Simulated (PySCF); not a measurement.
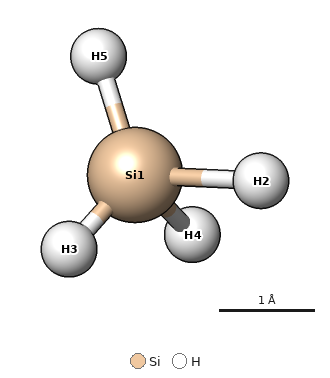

Figure 1. The structure as given in the input (ball-and-stick view, seen at a tilt; atoms are numbered from 1 in the order of the input). Bond lengths as drawn: H–Si 1.13 to 1.58 Å.

**Run report: SiH₄, calculation of the molecule and its ions**

The run: calculation of the molecule and its ions of SiH₄, SMILES [H][Si]([H])([H])[H]. Method and program: EOM-CCSD/Roos-DZ, RHF (PySCF 2.14.0).

The atoms were displaced at random from an optimised geometry.

## Input file (run.py)
```python
import numpy
from pyscf import gto, scf, cc

mol = gto.M(
    atom='''
Si
H 1 1.580061
H 1 1.126267 2 106.7268
H 1 1.506361 3 105.18626 2 100.399
H 1 1.348295 3 123.98374 4 123.8098
''',
    max_memory=1860,
    basis='roos-dz',
    verbose=4,
)

hf = scf.RHF(mol)
hf.kernel()

mycc = cc.CCSD(hf, frozen=5)
mycc.kernel()
energy = mycc.e_tot
print('E = %.10f Eh' % energy)

e, vec = mycc.ipccsd(nroots=3)
roots = numpy.atleast_1d(e) * 27.211386
print('EOM-IP-CCSD roots (eV)')
for i, w in enumerate(roots, 1):
    print('%3d %10.4f' % (i, w))
```

Launched with:
```bash
OMP_NUM_THREADS=1 python run.py
```

## Output
```
PySCF version 2.14.0

[INPUT] num. atoms = 5
[INPUT] num. electrons = 18
[INPUT] charge = 0
[INPUT] spin (= nelec alpha-beta = 2S) = 0
[INPUT] symmetry False subgroup None
[INPUT] Mole.unit = angstrom
[INPUT] Symbol           X                Y                Z      unit          X                Y                Z       unit  Magmom
[INPUT]  1 Si     0.000000000000   0.000000000000   0.000000000000 AA    0.000000000000   0.000000000000   0.000000000000 Bohr   0.0
[INPUT]  2 H      1.580061000000   0.000000000000   0.000000000000 AA    2.985882550106   0.000000000000   0.000000000000 Bohr   0.0
[INPUT]  3 H     -0.324149225086   0.000000000000   1.078612365572 AA   -0.612553258903   0.000000000000   2.038281965500 Bohr   0.0
[INPUT]  4 H     -0.137733154447  -1.429879358734  -0.453429222651 AA   -0.260277940177  -2.702080379176  -0.856857047684 Bohr   0.0
[INPUT]  5 H     -0.550574908735   0.779554469513  -0.952397766671 AA   -1.040435788566   1.473144446560  -1.799770940655 Bohr   0.0

nuclear repulsion = 23.0916745267188
number of shells = 11
number of NR pGTOs = 158
number of NR cGTOs = 63
basis = roos-dz
ecp = {}

******** <class 'pyscf.scf.hf.RHF'> ********
method = RHF
initial guess = minao
damping factor = 0
level_shift factor = 0
DIIS = <class 'pyscf.scf.diis.CDIIS'>
diis_start_cycle = 1
diis_space = 8
diis_damp = 0
SCF conv_tol = 1e-09
SCF conv_tol_grad = None
SCF max_cycles = 50
direct_scf = True
direct_scf_tol = 1e-13
Set gradient conv threshold to 3.16228e-05
Initial guess from minao.
init E= -291.048345196003
  HOMO = -0.368133620592541  LUMO = 0.0425875467569061  gap/eV = 11.17629
cycle= 1 E= -291.14855195633  delta_E= -0.1  |g|= 0.177  |ddm|= 2.24
  HOMO = -0.451697365306838  LUMO = 0.0470418577597207  gap/eV = 13.57139
cycle= 2 E= -291.164904354706  delta_E= -0.0164  |g|= 0.0471  |ddm|= 0.325
  HOMO = -0.442547506881592  LUMO = 0.0500523441529475  gap/eV = 13.40432
cycle= 3 E= -291.166480661332  delta_E= -0.00158  |g|= 0.0109  |ddm|= 0.135
  HOMO = -0.444020231635561  LUMO = 0.0496795026594361  gap/eV = 13.43425
cycle= 4 E= -291.166564089005  delta_E= -8.34e-05  |g|= 0.00193  |ddm|= 0.0246
  HOMO = -0.444087364428838  LUMO = 0.0496271592294359  gap/eV = 13.43466
cycle= 5 E= -291.166567618203  delta_E= -3.53e-06  |g|= 0.00032  |ddm|= 0.00459
  HOMO = -0.444102799966853  LUMO = 0.0496289914896582  gap/eV = 13.43513
cycle= 6 E= -291.166567714106  delta_E= -9.59e-08  |g|= 3.37e-05  |ddm|= 0.000996
  HOMO = -0.444097823535719  LUMO = 0.0496273869217441  gap/eV = 13.43495
cycle= 7 E= -291.166567715127  delta_E= -1.02e-09  |g|= 6.09e-06  |ddm|= 0.000155
  HOMO = -0.444098679824624  LUMO = 0.049627314945889  gap/eV = 13.43497
cycle= 8 E= -291.166567715162  delta_E= -3.42e-11  |g|= 1.08e-06  |ddm|= 2.93e-05
  HOMO = -0.444098440715892  LUMO = 0.0496273242941032  gap/eV = 13.43496
Extra cycle  E= -291.166567715163  delta_E= -7.96e-13  |g|= 4.21e-07  |ddm|= 2.01e-06
converged SCF energy = -291.166567715163

******** <class 'pyscf.cc.ccsd.CCSD'> ********
CC2 = 0
CCSD nocc = 4, nmo = 58
frozen orbitals 5
max_cycle = 50
direct = 0
conv_tol = 1e-07
conv_tol_normt = 1e-05
diis_space = 6
diis_start_cycle = 0
diis_start_energy_diff = 1e+09
Init t2, MP2 energy = -291.293190974677  E_corr(MP2) -0.126623259514768
Init E_corr(CCSD) = -0.126623259514882
cycle = 1  E_corr(CCSD) = -0.14936021557434  dE = -0.0227369561  norm(t1,t2) = 0.038463
cycle = 2  E_corr(CCSD) = -0.154874483142176  dE = -0.00551426757  norm(t1,t2) = 0.0132933
cycle = 3  E_corr(CCSD) = -0.157407675968852  dE = -0.00253319283  norm(t1,t2) = 0.00571343
cycle = 4  E_corr(CCSD) = -0.15735985607866  dE = 4.78198902e-05  norm(t1,t2) = 0.00125895
cycle = 5  E_corr(CCSD) = -0.157307212182955  dE = 5.26438957e-05  norm(t1,t2) = 0.000406666
cycle = 6  E_corr(CCSD) = -0.157313707607181  dE = -6.49542423e-06  norm(t1,t2) = 8.94252e-05
cycle = 7  E_corr(CCSD) = -0.157314667446858  dE = -9.59839677e-07  norm(t1,t2) = 2.05334e-05
cycle = 8  E_corr(CCSD) = -0.157314529623256  dE = 1.37823602e-07  norm(t1,t2) = 7.2503e-06
cycle = 9  E_corr(CCSD) = -0.157314440772379  dE = 8.88508771e-08  norm(t1,t2) = 2.60264e-06
CCSD converged
E(CCSD) = -291.3238821559349  E_corr = -0.1573144407723789
E = -291.3238821559 Eh

******** <class 'pyscf.cc.eom_rccsd.EOMIP'> ********
max_space = 20
max_cycle = 50
conv_tol = 1e-07
partition = None
EOM-CCSD root 0 E = 0.4337978385367837  qpwt = 0.954764  conv = True
EOM-CCSD root 1 E = 0.4720217704948873  qpwt = 0.949211  conv = True
EOM-CCSD root 2 E = 0.5275821962727778  qpwt = 0.946325  conv = True
EOM-IP-CCSD roots (eV)
  1    11.8042
  2    12.8444
  3    14.3562
```

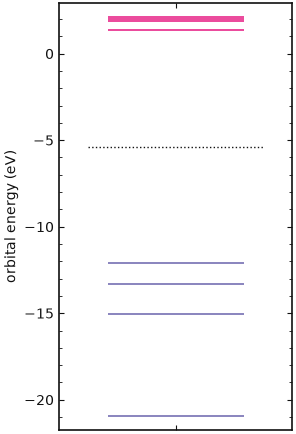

Figure 2. Orbital energies near the frontier (SCF reference); the dotted line parts filled from empty levels, and levels within 0.02 eV of each other stand side by side. Highest filled −12.08 eV, lowest empty 1.35 eV, 13.43 eV apart.

## Summary

| quantity | value |
| --- | --- |
| outcome | converged |
| total energy | −291.323882 hartree |
| SCF energy | −291.166568 hartree |
| correlation energy | −0.157314 hartree |
| basis functions | 63 |
| T1 diagnostic | 0.011 |
| HOMO of the SCF reference | −12.08 eV |
| LUMO of the SCF reference | 1.35 eV |
| ionisation energy | 11.80, 12.84, 14.36 eV |
| hardware | 1 thread of Intel Xeon (Sapphire Rapids), 64 GiB of memory available, shared host |
| wall time | 3.3 s |
| peak memory | 0.17 GiB |
